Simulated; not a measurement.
# States layer by layer in H/Pt(111)

The density of states of H/Pt(111), projected onto the atoms of each layer (PBE, 6 × 6 k-points in the plane). Symbols along the top name the layers, the dashed line is the Fermi level. The brightest or darkest 1 % of values share one colour.

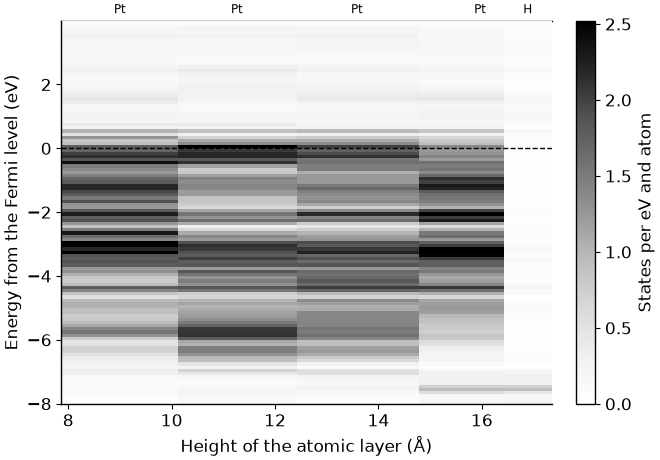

Within 1 eV of the Fermi level the Pt layers at 9.0 and 11.3 Å have the most states, 1.25 per eV and atom, and the H layer at 16.9 Å the fewest, 0.06. There is one H atom to 13.3 Å² of surface. H sits on the upper face alone, in fcc hollows; whether it would rather sit elsewhere isn't told here. The lower face is bare. Spin–orbit coupling is left out.

Values given without a source come from calculations.

Cost of the run (relaxation of atoms and DOS, PBE, HPt8, 18 atoms, k-mesh 6×6×1, cutoff 420 eV): 3.4 min of wall time on 4 threads of Arm Neoverse V2, shared host.
